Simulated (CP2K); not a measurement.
**SiN2H6 (SMILES NN[SiH3]) at PM6**

What is the vertical singlet–triplet gap of SiN2H6 at PM6? 

Program for the calculation: CP2K 2026.2.

6 further runs of the same task are left out: 2 that didn't finish, 4 set aside as unsound or not needed. Runs told in other sessions of the task aren't counted.

## (1) Starting point

SiN2H6 has 9 atoms, charge 0, and is taken as a singlet. SMILES: `NN[SiH3]`. The shape is that of a PBE0-D4/def2-TZVP optimisation. This is one conformer, not always the lowest.

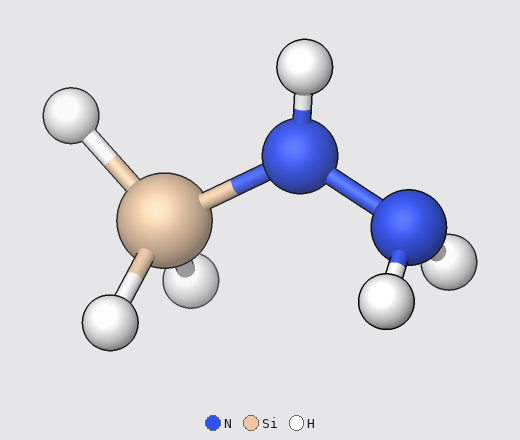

Viewed from a chosen angle; nitrogen blue, silicon light orange, hydrogen white.

## (2) A single-point energy at PM6

qs.inp reads:

```
&GLOBAL
  PROJECT_NAME qs
  RUN_TYPE ENERGY
  PRINT_LEVEL MEDIUM
&END GLOBAL

&FORCE_EVAL
  METHOD QS
  &DFT
    CHARGE 0
    MULTIPLICITY 1
    &QS
      METHOD PM6
      EPS_DEFAULT 1.0E-10
      &SE
        &COULOMB
          CUTOFF [angstrom] 50
          RC_RANGE [angstrom] 0
        &END COULOMB
        &EXCHANGE
          CUTOFF [angstrom] 50
          RC_RANGE [angstrom] 0
        &END EXCHANGE
      &END SE
    &END QS
    &POISSON
      PERIODIC NONE
      POISSON_SOLVER ANALYTIC
    &END POISSON
    &SCF
      SCF_GUESS ATOMIC
      EPS_SCF 1.0E-06
      MAX_SCF 80
      ADDED_MOS 2
      &DIAGONALIZATION
        ALGORITHM STANDARD
      &END DIAGONALIZATION
      &MIXING
        METHOD DIRECT_P_MIXING
        ALPHA 0.4
      &END MIXING
    &END SCF
    &PRINT
      &MOMENTS
        PERIODIC F
        REFERENCE COM
        MAX_MOMENT 1
      &END MOMENTS
      &MO ON
        ENERGIES T
        OCCUPATION_NUMBERS T
        NDIGITS 6
        &EACH
          QS_SCF 0
        &END EACH
        ADD_LAST NUMERIC
      &END MO
      &HIRSHFELD OFF
      &END HIRSHFELD
    &END PRINT
  &END DFT
  &SUBSYS
    &CELL
      ABC [angstrom] 19 19.5 20
      PERIODIC NONE
    &END CELL
    &COORD
      N     -0.558800     0.925000    -1.203100
      N     -0.285500     0.708200     0.159700
      Si     0.408400    -0.736600     0.767500
      H      0.267900     0.761300    -1.767500
      H     -1.290500     0.297600    -1.515600
      H     -0.377500     1.549300     0.701800
      H      1.729200    -1.040000     0.139600
      H     -0.469800    -1.907300     0.484500
      H      0.576500    -0.557300     2.233000
    &END COORD
    &TOPOLOGY
      &CENTER_COORDINATES
      &END CENTER_COORDINATES
    &END TOPOLOGY
  &END SUBSYS
&END FORCE_EVAL
```

On the command line:

```
OMP_NUM_THREADS=1 cp2k.psmp qs.inp > qs.out
```

Log, shortened:

```text
CP2K| version string:                                       CP2K version 2026.2
[...]
 GLOBAL| Method name                                                        CP2K
[...]
 GLOBAL| Run type                                                         ENERGY
[...]
                             - Atoms:                                          9
[...]
                             - Spherical basis functions:                     23
[...]
 Number of electrons:                                                         20
[...]
     1 P_Mix/Diag. 0.40E+00    0.0     0.74777667       -13.5420298119 -1.35E+01
[...]
    17 DIIS/Diag.  0.20E-06    0.0     0.00000055       -18.8571318495 -1.92E-11
  *** SCF run converged in    17 steps ***
  Core-core repulsion energy [eV]:                           1005.23811025122734
  Core Hamiltonian energy [eV]:                              -809.48339949368199
  Two-electron integral energy [eV]:                        -1417.76672789516897
  Electronic energy [eV]:                                   -1518.36676344126658
  Total energy [eV]:                                         -513.12865319003913
  Atomic reference energy [eV]:                               513.86956444817247
  Heat of formation [kcal/mol]:                                17.08582086108085
[...]
 SE_DIPOLE| Moment [Debye]         -0.27305874       0.53763290       0.57716065
 SE_DIPOLE| Derivative [a.u.]       0.00000000       0.00000000       0.00000000
 ENERGY| Total FORCE_EVAL ( QS ) energy [hartree]            -18.857131849485349
[...]
```

Run time: 0.76 s. Hardware: 1 thread of Intel Xeon 6975P-C (Granite Rapids), shared host; peak memory 0.19 GiB.

## (3) The triplet

mol.inp reads:

```
&GLOBAL
  PROJECT mol
  RUN_TYPE ENERGY
  PRINT_LEVEL MEDIUM
&END

&FORCE_EVAL
  METHOD QUICKSTEP
  &DFT
    MULTIPLICITY 3
    UNRESTRICTED_KOHN_SHAM T
    &QS
      METHOD PM6
      EPS_DEFAULT 1.0E-10
      &SE
        &COULOMB
          CUTOFF [angstrom] 50
          RC_RANGE [angstrom] 0
        &END
        &EXCHANGE
          CUTOFF [angstrom] 50
          RC_RANGE [angstrom] 0
        &END
      &END
    &END
    &POISSON
      PERIODIC NONE
      POISSON_SOLVER ANALYTIC
    &END
    &SCF
      SCF_GUESS ATOMIC
      EPS_SCF 1.0E-06
      MAX_SCF 80
      ADDED_MOS 2
      &DIAGONALIZATION
        ALGORITHM STANDARD
      &END
      &MIXING
        METHOD DIRECT_P_MIXING
        ALPHA 0.4
      &END
    &END
    &PRINT
      &MOMENTS
        PERIODIC F
        REFERENCE COM
        MAX_MOMENT 1
      &END
      &MO ON
        ENERGIES T
        OCCUPATION_NUMBERS T
        NDIGITS 6
        &EACH
          QS_SCF 0
        &END
        ADD_LAST NUMERIC
      &END
      &HIRSHFELD OFF
      &END
    &END
  &END
  &SUBSYS
    &CELL
      ABC 19 19.5 20
      PERIODIC NONE
    &END
    &COORD
      N     -0.558800     0.925000    -1.203100
      N     -0.285500     0.708200     0.159700
      Si     0.408400    -0.736600     0.767500
      H      0.267900     0.761300    -1.767500
      H     -1.290500     0.297600    -1.515600
      H     -0.377500     1.549300     0.701800
      H      1.729200    -1.040000     0.139600
      H     -0.469800    -1.907300     0.484500
      H      0.576500    -0.557300     2.233000
    &END
    &TOPOLOGY
      &CENTER_COORDINATES
      &END
    &END
  &END
&END
```

On the command line:

```
OMP_NUM_THREADS=1 cp2k.psmp -i mol.inp -o mol.out
```

Log, shortened:

```text
CP2K| version string:                                       CP2K version 2026.2
[...]
 GLOBAL| Method name                                                        CP2K
[...]
 GLOBAL| Run type                                                         ENERGY
[...]
                             - Atoms:                                          9
[...]
                             - Spherical basis functions:                     23
[...]
 Number of electrons:                                                         11
[...]
     1 P_Mix/Diag. 0.40E+00    0.0     0.42666135       -13.5420298119 -1.35E+01
[...]
    30 DIIS/Diag.  0.27E-06    0.0     0.00000085       -18.7472214898 -2.11E-12
  *** SCF run converged in    30 steps ***
  Core-core repulsion energy [eV]:                           1005.23811025122734
  Core Hamiltonian energy [eV]:                              -797.49777907420787
  Two-electron integral energy [eV]:                        -1435.75634275937205
  Electronic energy [eV]:                                   -1515.37595045389389
  Total energy [eV]:                                         -510.13784020266661
  Atomic reference energy [eV]:                               513.86956444817247
  Heat of formation [kcal/mol]:                                86.05561227711452
[...]
 SE_DIPOLE| Moment [Debye]          0.19913718      -0.32759111       0.73647387
 SE_DIPOLE| Derivative [a.u.]       0.00000000       0.00000000       0.00000000
 ENERGY| Total FORCE_EVAL ( QS ) energy [hartree]            -18.747221489794033
[...]
```

It took 0.82 s on 1 thread of Intel Xeon 6975P-C (Granite Rapids), shared host; peak memory 0.19 GiB.

## (4) Summary of results

Level: PM6.

| quantity | value |
| --- | --- |
| singlet: total energy | -18.85713 Eh |
| singlet: dipole moment | 0.83 D |
| singlet: HOMO energy | -9.84 eV |
| singlet: LUMO energy | -0.07 eV |
| singlet: HOMO–LUMO gap | 9.77 eV |
| singlet: heat of formation | 17.1 kcal/mol |
| triplet: total energy | -18.74722 Eh |
| triplet: dipole moment | 0.83 D |
| triplet: HOMO energy (highest over α and β) | -6.56 eV |
| triplet: LUMO energy (lowest over α and β) | -2.17 eV |
| triplet: heat of formation | 86.1 kcal/mol |
| vertical energy of the triplet above the singlet | 2.991 eV |

**Reading.** At this shape the triplet lies 2.99 eV (69 kcal/mol) above the singlet.
